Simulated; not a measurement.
# RbNaP3: one candidate structure, part 2 of 4

Where does RbNaP3 go from the start given, rhombohedral perovskite type (R-3c, No. 167)?

DFT PBE, scalar-relativistic, plane waves, PAW. The steps go on from the part before.

### 3 Rough relaxation on the coarse mesh

input.yaml reads:

```yaml
crystal:
  lattice:
    - [3.1779496903, 1.8347901092, 5.1780026049]
    - [-3.1779496903, 1.8347901092, 5.1780026049]
    - [0.0, -3.6695802184, 5.1780026049]
  atoms:
    - { symbol: Rb, position: [0.75, 0.75, 0.75] }
    - { symbol: Rb, position: [0.25, 0.25, 0.25] }
    - { symbol: Na, position: [0.5, 0.5, 0.5] }
    - { symbol: Na, position: [0.0, 0.0, 0.0] }
    - { symbol: P, position: [0.225, 0.275, 0.75] }
    - { symbol: P, position: [0.275, 0.75, 0.225] }
    - { symbol: P, position: [0.775, 0.725, 0.25] }
    - { symbol: P, position: [0.25, 0.775, 0.725] }
    - { symbol: P, position: [0.725, 0.25, 0.775] }
    - { symbol: P, position: [0.75, 0.225, 0.275] }
basis:
  ecutwfc: 420
kpoints:
  mp_grid: { grid: [3, 3, 3] }
hamiltonian:
  xc: pbe
scf:
  occupations: { method: gaussian, width: 0.1 }
  lower_state_search: "off"
output:
  forces: true
  stress: true
  eigenvalues: true
relax:
  adjacent_minimum: "off"
  f_tol: 0.04
  max_steps: 70
  cell: { stress_tol: 0.4 }
```

The run is started by

```sh
$ dft run input.yaml --threads 1 --pin off --max-ram 2560MiB --backend cpu --events-out ev --progress --plain --runs-dir out
```

The program printed:

```text
Warning: RAYON_NUM_THREADS=1 ignored (pool sized by the plan → 1); use --threads N
Engine: dft, aarch64-unknown-linux-gnu
Pseudopotentials: kind: paw
Pseudopotential: Rb, paw, valence charge 9, recommended cutoff 420 eV (normal), Rb.paw
Pseudopotential: Na, paw, valence charge 9, recommended cutoff 420 eV (normal), Na.paw
Pseudopotential: P, paw, valence charge 5, recommended cutoff 420 eV (normal), P.paw
Functional definition: PBE
  parameter kappa = 0.804
  parameter beta = 0.06672455060314922
  exchange = pbe_x(kappa = kappa, mu = beta*pi^2/3)
  correlation = pbe_c(beta = beta)
Crystal: 10 atoms, lattice volume = 181.154 Å³
Basis set: ecut = 420 eV, 3527 PW (Γ), exchange–correlation on 90×90×90 points (8 copies of the dense FFT grid, shifted against one another)
Bands: 43, of which v1, the nominal top of the filled ones, is band 33 counted from 1 (32 counted from 0)
Symmetry: 12 space group operations
Space group: R-3c (ITA 167), of the structure as read, at distance tolerance 5.7e-5 Å
k-points: 6 of 27
Non-local potential: Rb, projectors of the file, l = 0: 3, l = 1: 2, l = 2: 2
Non-local potential: Na, projectors of the file, l = 0: 3, l = 1: 2, l = 2: 1
Non-local potential: P, projectors of the file, l = 0: 2, l = 1: 2, l = 2: 2
PAW form: soft (Blöchl's): semilocal exchange-correlation on the pseudo side does not see the compensation charge
PAW one-centre angular grid: Rb, 110 points (default); XC on 64 Gauss nodes
PAW one-centre angular grid: Na, 110 points (default); XC on 64 Gauss nodes
PAW one-centre angular grid: P, 110 points (default); XC on 64 Gauss nodes
Initial density: superposition of atomic densities (neutral atoms: chi_scale 0, normalization atom), corrected by the library's trained network
Initial wavefunctions: pseudopotential atomic-orbital guess
Functional: x = pbe(κ = 0.804, μ = 0.2195149727645171), c = pbe(β = 0.06672455060314922)
SCF iter   1: F=—  HF=-14027.493414 eV  |F-HF|=—  |Δ(HF+E_count)|=         —  Δρ=6.26e-3  dr2=6.90e-2  ethr=1.77e-3  ⟨swp⟩=13.0  Hψ=1574  notcnv=0
preconditioner: auto → Kerker (q_TF=auto, 2.306 Å⁻¹)  [metal: Δε(μ)=0.006 eV  Ē_g=8.567 eV  σ=0.100 eV  W_gap=0.04  n_scr=26 (ndim 8)  ℏωp=18.7 eV  f_vac=0.000  D(μ)=14.54/eV (n_scr^D=168)]
SCF iter   2: F=—  HF=-14027.479594 eV  |F-HF|=—  |Δ(HF+E_count)|=   1.38e-2  Δρ=3.49e-3  dr2=2.42e-2  ethr=1.05e-4  ⟨swp⟩=1.8  Hψ=317  notcnv=0
SCF iter   3: F=—  HF=-14027.473274 eV  |F-HF|=—  |Δ(HF+E_count)|=   6.32e-3  Δρ=4.09e-4  dr2=4.49e-4  ethr=3.67e-5  ⟨swp⟩=2.0  Hψ=352  notcnv=0
SCF iter   4: F=—  HF=-14027.473245 eV  |F-HF|=—  |Δ(HF+E_count)|=   2.89e-5  Δρ=1.93e-4  dr2=1.40e-4  ethr=6.80e-7  ⟨swp⟩=3.0  Hψ=456  notcnv=0
SCF iter   5: F=—  HF=-14027.473225 eV  |F-HF|=—  |Δ(HF+E_count)|=   2.06e-5  Δρ=5.59e-5  dr2=5.72e-6  ethr=2.12e-7  ⟨swp⟩=2.0  Hψ=414  notcnv=0
SCF iter   6: F=—  HF=-14027.473358 eV  |F-HF|=—  |Δ(HF+E_count)|=   1.34e-4  Δρ=1.63e-5  dr2=5.52e-7  ethr=8.66e-9  ⟨swp⟩=2.0  Hψ=443  notcnv=0
SCF iter   7: F=-14027.473358 eV  HF=-14027.473358 eV  |F-HF|=5.14e-9  |Δ(HF+E_count)|=   1.30e-8  Δρ=2.43e-6  dr2=1.69e-8  ethr=1.52e-10  ⟨swp⟩=13.3  Hψ=1314  notcnv=0
SCF 1 converged in 7 iterations: F = -14027.473358 eV  dr2 = 1.69e-8
relax step   1: F+E_penalty+E_count = -14027.47335818 eV  Δ(F+E_penalty+E_count) = +0.000e0 eV  max|allowed force component| = 3.356e-1 eV/Å  Δτ_max = 0.0000 Å  P = +24.136 GPa  Ω = 181.154 Å³  (7 SCF iters, dr2 threshold 1.00e-7 eV, accepted)
Crystal: 10 atoms, lattice volume = 207.623 Å³
Basis set: ecut = 420 eV, 4015 PW (Γ), exchange–correlation on 90×90×90 points (8 copies of the dense FFT grid, shifted against one another)
Initial density: handed on by an earlier stage of this run
Initial wavefunctions: those handed on with the density
iter 1 solved again at ethr=2.71e-5 eV; its pass at ethr=3.10e-3 eV (dr2=1.79e-2 eV) is discarded
SCF iter   1: F=—  HF=-14030.431465 eV  |F-HF|=—  |Δ(HF+E_count)|=         —  Δρ=2.96e-3  dr2=1.73e-2  ethr=2.71e-5  ⟨swp⟩=2.5  Hψ=1601  notcnv=0
preconditioner: auto → Kerker (q_TF=auto, 2.254 Å⁻¹)  [metal: Δε(μ)=0.041 eV  Ē_g=8.291 eV  σ=0.100 eV  W_gap=0.22  n_scr=50 (ndim 8)  ℏωp=17.5 eV  f_vac=0.000  D(μ)=14.72/eV (n_scr^D=168)]
SCF iter   2: F=—  HF=-14030.429501 eV  |F-HF|=—  |Δ(HF+E_count)|=   1.96e-3  Δρ=1.81e-3  dr2=7.73e-3  ethr=2.62e-5  ⟨swp⟩=1.0  Hψ=258  notcnv=0
SCF iter   3: F=—  HF=-14030.429486 eV  |F-HF|=—  |Δ(HF+E_count)|=   1.54e-5  Δρ=5.00e-4  dr2=6.44e-4  ethr=1.17e-5  ⟨swp⟩=2.7  Hψ=452  notcnv=0
SCF iter   4: F=—  HF=-14030.429586 eV  |F-HF|=—  |Δ(HF+E_count)|=   9.97e-5  Δρ=1.55e-4  dr2=8.42e-5  ethr=9.75e-7  ⟨swp⟩=2.3  Hψ=447  notcnv=0
SCF iter   5: F=—  HF=-14030.429586 eV  |F-HF|=—  |Δ(HF+E_count)|=   1.66e-7  Δρ=4.87e-5  dr2=1.11e-5  ethr=1.28e-7  ⟨swp⟩=3.0  Hψ=506  notcnv=0
SCF iter   6: F=-14030.429584 eV  HF=-14030.429584 eV  |F-HF|=3.10e-7  |Δ(HF+E_count)|=   1.53e-6  Δρ=1.06e-5  dr2=4.15e-7  ethr=1.52e-9  ⟨swp⟩=7.8  Hψ=1462  notcnv=0
SCF 2 converged in 6 iterations: F = -14030.429584 eV  dr2 = 4.15e-7
relax step   2: F+E_penalty+E_count = -14030.42958381 eV  Δ(F+E_penalty+E_count) = -2.956e0 eV  max|allowed force component| = 1.909e-1 eV/Å  Δτ_max = 0.0492 Å  P = +11.873 GPa  Ω = 207.623 Å³  energy of the carried Pulay correction = -2.666e-3 eV  (6 SCF iters, dr2 threshold 1.00e-6 eV, accepted)
Crystal: 10 atoms, lattice volume = 237.554 Å³
Basis set: ecut = 420 eV, 4639 PW (Γ), exchange–correlation on 90×90×90 points (8 copies of the dense FFT grid, shifted against one another)
iter 1 solved again at ethr=1.40e-5 eV; its pass at ethr=3.10e-3 eV (dr2=9.21e-3 eV) is discarded
SCF iter   1: F=—  HF=-14031.898933 eV  |F-HF|=—  |Δ(HF+E_count)|=         —  Δρ=2.24e-3  dr2=8.82e-3  ethr=1.40e-5  ⟨swp⟩=2.3  Hψ=1507  notcnv=0
preconditioner: auto → Kerker (q_TF=auto, 2.204 Å⁻¹)  [metal: Δε(μ)=0.098 eV  Ē_g=7.997 eV  σ=0.100 eV  W_gap=0.42  n_scr=50 (ndim 8)  ℏωp=16.3 eV  f_vac=0.000  D(μ)=13.30/eV (n_scr^D=136)]
SCF iter   2: F=—  HF=-14031.897935 eV  |F-HF|=—  |Δ(HF+E_count)|=   9.98e-4  Δρ=1.26e-3  dr2=3.52e-3  ethr=1.34e-5  ⟨swp⟩=2.0  Hψ=351  notcnv=0
SCF iter   3: F=—  HF=-14031.898732 eV  |F-HF|=—  |Δ(HF+E_count)|=   7.97e-4  Δρ=3.92e-4  dr2=4.01e-4  ethr=5.33e-6  ⟨swp⟩=2.2  Hψ=422  notcnv=0
SCF iter   4: F=—  HF=-14031.898950 eV  |F-HF|=—  |Δ(HF+E_count)|=   2.18e-4  Δρ=1.02e-4  dr2=4.15e-5  ethr=6.08e-7  ⟨swp⟩=2.7  Hψ=456  notcnv=0
SCF iter   5: F=—  HF=-14031.898975 eV  |F-HF|=—  |Δ(HF+E_count)|=   2.42e-5  Δρ=3.29e-5  dr2=6.33e-6  ethr=6.29e-8  ⟨swp⟩=2.5  Hψ=431  notcnv=0
SCF iter   6: F=-14031.898975 eV  HF=-14031.898975 eV  |F-HF|=2.85e-7  |Δ(HF+E_count)|=   8.48e-7  Δρ=8.24e-6  dr2=4.23e-7  ethr=1.52e-9  ⟨swp⟩=6.8  Hψ=1318  notcnv=0
SCF 3 converged in 6 iterations: F = -14031.898975 eV  dr2 = 4.23e-7
relax step   3: F+E_penalty+E_count = -14031.89897519 eV  Δ(F+E_penalty+E_count) = -1.469e0 eV  max|allowed force component| = 7.669e-2 eV/Å  Δτ_max = 0.0516 Å  P = +4.172 GPa  Ω = 237.554 Å³  energy of the carried Pulay correction = -5.279e-3 eV  (6 SCF iters, dr2 threshold 1.00e-6 eV, accepted)
[... 12 lines left out ...]
relax step   4: F+E_penalty+E_count = -14032.21788862 eV  Δ(F+E_penalty+E_count) = -3.189e-1 eV  max|allowed force component| = 2.472e-2 eV/Å  Δτ_max = 0.0360 Å  P = +0.932 GPa  Ω = 257.655 Å³  energy of the carried Pulay correction = -6.838e-3 eV  (6 SCF iters, dr2 threshold 1.00e-6 eV, accepted)
[... 12 lines left out ...]
relax step   5: F+E_penalty+E_count = -14032.23977389 eV  Δ(F+E_penalty+E_count) = -2.189e-2 eV  max|allowed force component| = 7.329e-3 eV/Å  Δτ_max = 0.0152 Å  P = +0.098 GPa  Ω = 264.119 Å³  energy of the carried Pulay correction = -7.310e-3 eV  (6 SCF iters, dr2 threshold 1.00e-6 eV, accepted)
[... 12 lines left out ...]
relax step   6: F+E_penalty+E_count = -14032.34987818 eV  Δ(F+E_penalty+E_count) = -1.101e-1 eV  max|allowed force component| = 7.338e-3 eV/Å  Δτ_max = 0.0000 Å  P = +0.698 GPa  Ω = 264.119 Å³  stress off target by 7.52e-1 GPa  SCF on the basis re-selected at this cell (its energy is not comparable with the rows above)  (6 SCF iters)
[... 13 lines left out ...]
relax step   7: F+E_penalty+E_count = -14032.36500363 eV  Δ(F+E_penalty+E_count) = -1.513e-2 eV  max|allowed force component| = 2.274e-3 eV/Å  Δτ_max = 0.0091 Å  P = +0.129 GPa  Ω = 269.717 Å³  energy of the carried Pulay correction = -3.326e-4 eV  (6 SCF iters, dr2 threshold 1.00e-6 eV, accepted)
Basis set: ecut = 420 eV, 5203 PW (Γ), exchange–correlation on 100×100×100 points (8 copies of the dense FFT grid, shifted against one another)
iter 1 solved again at ethr=7.26e-8 eV; its pass at ethr=3.10e-3 eV (dr2=4.79e-5 eV) is discarded
SCF iter   1: F=—  HF=-14032.364231 eV  |F-HF|=—  |Δ(HF+E_count)|=         —  Δρ=1.63e-4  dr2=1.54e-6  ethr=7.26e-8  ⟨swp⟩=5.3  Hψ=2192  notcnv=0
preconditioner: auto → Kerker (q_TF=auto, 2.158 Å⁻¹)  [metal: Δε(μ)=0.077 eV  Ē_g=7.750 eV  σ=0.100 eV  W_gap=0.38  n_scr=58 (ndim 8)  ℏωp=15.3 eV  f_vac=0.000  D(μ)=10.20/eV (n_scr^D=64)]
SCF iter   2: F=—  HF=-14032.365020 eV  |F-HF|=—  |Δ(HF+E_count)|=   7.89e-4  Δρ=8.24e-5  dr2=3.87e-7  ethr=2.34e-9  ⟨swp⟩=3.2  Hψ=561  notcnv=0
SCF iter   3: F=—  HF=-14032.365342 eV  |F-HF|=—  |Δ(HF+E_count)|=   3.22e-4  Δρ=2.27e-6  dr2=2.48e-9  ethr=9.70e-12  ⟨swp⟩=10.7  Hψ=1555  notcnv=0
iter 4 did not close the SCF: its close was put off for the readings that it lacked (scf_convergence_deferred on its scf_iter line)
SCF iter   4: F=-14032.365342 eV  HF=-14032.365342 eV  |F-HF|=2.71e-10  |Δ(HF+E_count)|=   2.05e-7  Δρ=3.87e-7  dr2=5.84e-10  ethr=3.76e-12  ⟨swp⟩=2.0  Hψ=428  notcnv=0
iter 5 did not close the SCF: its close was put off for the readings that it lacked (scf_convergence_deferred on its scf_iter line)
SCF iter   5: F=-14032.365342 eV  HF=-14032.365342 eV  |F-HF|=2.55e-11  |Δ(HF+E_count)|=  3.86e-10  Δρ=1.36e-7  dr2=4.57e-11  ethr=1.00e-12  ⟨swp⟩=2.0  Hψ=428  notcnv=0
SCF iter   6: F=-14032.365342 eV  HF=-14032.365342 eV  |F-HF|=9.09e-12  |Δ(HF+E_count)|=  3.09e-11  Δρ=4.76e-8  dr2=6.99e-12  ethr=1.00e-12  ⟨swp⟩=2.2  Hψ=642  notcnv=0
SCF 8 converged in 6 iterations: F = -14032.365342 eV  dr2 = 6.99e-12
relax step   8: F+E_penalty+E_count = -14032.36534184 eV  Δ(F+E_penalty+E_count) = -3.382e-4 eV  max|allowed force component| = 2.275e-3 eV/Å  Δτ_max = 0.0000 Å  P = +0.129 GPa  Ω = 269.717 Å³  stress off target by 2.04e-1 GPa  SCF on the basis re-selected at this cell (its energy is not comparable with the rows above)  (6 SCF iters)
basis re-selected at this cell: Δ(F+E_penalty+E_count) = -3.382e-4 eV, ΔP = -0.000 GPa vs the last step (what re-selecting the basis moved, of the pressure what is left beyond the Pulay correction that the steps carried, after the strain that the cell walked since its last selection, with what the two solves' SCF thresholds leave and, on support functions, any second-order correction that the steps lacked; it is no measure of the basis error at this ecutwfc). The dense FFT grid was sized anew with the basis: this SCF ran on 50×50×50 points, the steps before it on 48×48×48, so part of this shift can come from that change (see relax.cell in the input reference). This SCF's stress stands 2.04e-1 GPa from its target on what of the cell is left free (relax.cell.stress_tol is 4.00e-1 GPa) and its largest allowed force component is 2.27e-3 eV/Å (relax.f_tol is 4.00e-2 eV/Å): within both
SCF converged after 6 iterations
Free energy (F): -14032.365342 eV
Harris-Foulkes:  -14032.365342 eV  (|F-HF|=9.09e-12)
Internal energy: -14032.314370 eV  (E = F + TS)
E sigma→0 (E₀):  -14032.339856 eV
Entropy (-TS):   -0.050972 eV (-5.097 meV/atom)
Fermi energy:    3.824337 eV
--- Per-component energies (eV) ---
  E_band       = -580.271573
  E_kinetic    = 1022.467350
  E_local      = -4439.574115  (includes V_loc(G=0)·N_el)
  E_nonlocal   = 782.498471
  E_hartree    = 1484.190077
  E_xc         = -691.803970
  E_vxc        = -717.137051  (∫ρ·V_xc dr)
  E_paw        = -9177.396057  (= ΣΔE_a)
  E_vpaw       = -196.906321  (= ΣTr[D̂ρ^β])
  E_aug_tail   = -0.000036  (compensation charges beyond the density's cutoff)
  E_ewald      = -3012.696090
  E_smearing   = -0.050972  (= −TS)
  E_closure    = 0.000000  (closes the sum)
  Σ components = -14032.365342   (vs F -14032.365342, Δ=0.00e0)
--- Forces (eV/Å), atoms counted from 1 ---
  atom   1  Rb     0.00000000     0.00000000     0.00000000
  atom   2  Rb    -0.00000000    -0.00000000     0.00000000
  atom   3  Na     0.00000000     0.00000000     0.00000000
  atom   4  Na     0.00000000     0.00000000     0.00000000
  atom   5  P     -0.00227456     0.00000000     0.00000000
  atom   6  P      0.00113728     0.00196982    -0.00000000
  atom   7  P      0.00227456    -0.00000000     0.00000000
  atom   8  P     -0.00113728     0.00196982    -0.00000000
  atom   9  P     -0.00113728    -0.00196982     0.00000000
  atom  10  P      0.00113728    -0.00196982     0.00000000
  max |Σ_I F_I| component: 8.67e-19 eV/Å
--- Stress (GPa, compression-positive) ---
        0.203662      -0.000000       0.000000
       -0.000000       0.203662       0.000000
        0.000000       0.000000      -0.020142
  P = ⅓ Tr σ = 0.1291 GPa (1.291 kbar)
--- Band table (eV; the first three rows and the last of 6) ---
  k-point 0: bands = ["-46.7824", "-46.7823", "-21.9868", "-21.9823", "-18.7599", "-18.7599", "-18.7554", "-18.7554", "-18.7546", "-18.7502", "-6.2808", "-6.2037", "-6.2019", "-6.2019", "-6.1450", "-6.1410", "-6.1410", "-5.0548", "-5.0548", "-4.9936", "-4.5235", "-4.5235", "0.3357", "1.6898", "1.6898", "1.7698", "1.8730", "1.8730", "1.9294", "3.9322", "4.0197", "4.0197", "4.6099", "4.6099", "5.0437", "5.0437", "5.1298", "5.2980", "5.2980", "5.3021", "7.9361", "8.2122", "8.4659"]
  k-point 1: bands = ["-46.7823", "-46.7823", "-21.9857", "-21.9834", "-18.7587", "-18.7587", "-18.7565", "-18.7565", "-18.7535", "-18.7513", "-6.4593", "-6.3406", "-6.2177", "-6.2146", "-6.1855", "-6.1811", "-5.6736", "-5.2112", "-4.8934", "-4.8471", "-4.6315", "-4.6115", "0.8534", "1.3479", "2.0346", "2.1631", "2.2193", "2.2231", "2.2746", "3.2636", "3.3138", "3.6609", "3.8309", "3.8515", "4.2710", "4.8846", "4.9293", "4.9630", "4.9953", "4.9969", "8.8759", "9.0842", "9.1160"]
  k-point 2: bands = ["-46.7823", "-46.7823", "-21.9857", "-21.9834", "-18.7600", "-18.7581", "-18.7581", "-18.7553", "-18.7529", "-18.7509", "-6.5754", "-6.3288", "-6.3248", "-6.1371", "-6.1328", "-6.1303", "-5.5816", "-5.1725", "-4.8987", "-4.8628", "-4.8377", "-4.4899", "1.1648", "1.5123", "1.8944", "1.9503", "2.1906", "2.4878", "2.5210", "3.4380", "3.4685", "3.5026", "3.5140", "3.7534", "4.1256", "4.1385", "4.5730", "4.6580", "4.7535", "5.2451", "9.2351", "9.4458", "9.5218"]
  k-point 5: bands = ["-46.7823", "-46.7823", "-21.9845", "-21.9845", "-18.7593", "-18.7588", "-18.7570", "-18.7564", "-18.7520", "-18.7518", "-6.5158", "-6.4537", "-6.3077", "-6.2212", "-6.1454", "-6.1215", "-5.3197", "-5.2091", "-5.0058", "-4.7862", "-4.7484", "-4.6429", "1.5350", "1.5374", "2.0702", "2.1492", "2.2659", "2.4979", "2.5789", "3.0356", "3.0706", "3.2786", "3.5001", "3.9454", "4.0033", "4.1662", "4.2857", "4.3313", "4.6556", "4.9196", "9.6702", "10.0145", "10.0959"]
--- Relaxed structure (6 steps of the walk, 6 accepted, 2 SCFs on fresh bases) ---
  F+E_penalty+E_count = -14032.36534184 eV   max|allowed force component| = 2.275e-3 eV/Å   (the final SCF, on the basis selected at the relaxed cell)
  cell:  # Å, volume = 269.7170 Å³
    - [3.644214866883662, 2.1039884343801187, 5.862862283779827]
    - [-3.644214866883662, 2.1039884343801187, 5.862862283779827]
    - [5.1477413580812694e-33, -4.207976868760237, 5.862862283779827]
  atoms:
    - { symbol: Rb, position: [0.75, 0.75, 0.7500000000000001] }
    - { symbol: Rb, position: [0.25, 0.25, 0.25] }
    - { symbol: Na, position: [0.5, 0.5, 0.5] }
    - { symbol: Na, position: [3.5737645473655835e-20, 9.032389274042347e-20, -1.2606153821407917e-19] }
    - { symbol: P, position: [0.25034947000765506, 0.24965052999234505, 0.75] }
    - { symbol: P, position: [0.24965052999234494, 0.75, 0.25034947000765506] }
    - { symbol: P, position: [0.749650529992345, 0.750349470007655, 0.2500000000000001] }
    - { symbol: P, position: [0.24999999999999994, 0.749650529992345, 0.7503494700076551] }
    - { symbol: P, position: [0.750349470007655, 0.24999999999999994, 0.749650529992345] }
    - { symbol: P, position: [0.75, 0.25034947000765506, 0.2496505299923451] }
```

It took 31 s on 1 thread of Arm Neoverse V2, shared host; peak memory 0.48 GiB.

Relaxation path:

```
step  E - E(step 1) (eV/cell)  largest force component (eV/Å)  pressure (GPa)  volume (Å³)
   1                   0.0000                          0.3356           24.14       181.15
   2                  -2.9562                          0.1909           11.87       207.62
   3                  -4.4256                          0.0767            4.17       237.55
   4                  -4.7445                          0.0247            0.93       257.65
   5                  -4.7664                          0.0073            0.10       264.12
   6                  -4.8765                          0.0073            0.70       264.12
   7                  -4.8916                          0.0023            0.13       269.72
   8                  -4.8920                          0.0023            0.13       269.72
```

Step 1 is the start. Steps 6, 8 each repeat the geometry before them on a plane-wave basis chosen anew, so the energy can jump there without any move.

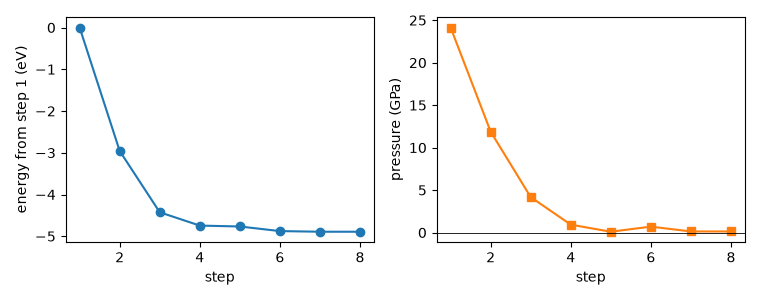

Energy and pressure along the relaxation.

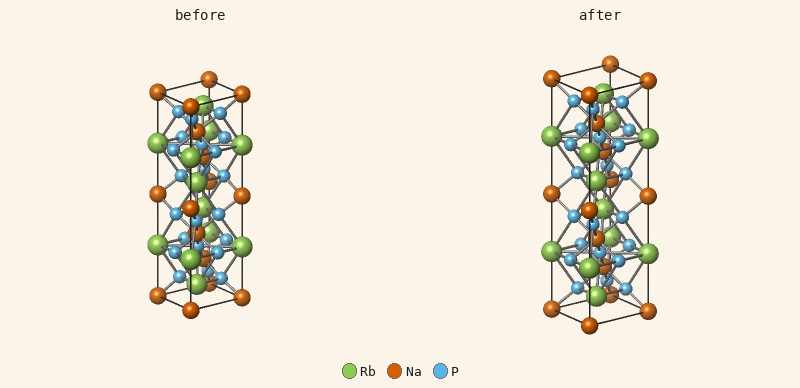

The structure before (left) and after (right) the relaxation, drawn at the same scale.

Lengths and angles in the start's conventional setting:

|  | before | after | change |
| --- | --- | --- | --- |
| a (Å) | 6.356 | 7.288 | +14.7 % |
| b (Å) | 6.356 | 7.288 | +14.7 % |
| c (Å) | 15.534 | 17.589 | +13.2 % |
| volume (Å³/atom) | 18.12 | 26.97 | +48.9 % |
| shortest distance (Å) | 2.251 | 2.564 | +13.9 % |
| space group (0.01 Å) | R-3c | R-3m | changed |

Forces and stress were held to the start's 12 operations: a distortion of lower symmetry was not tested.

[end of part 2 of 4]
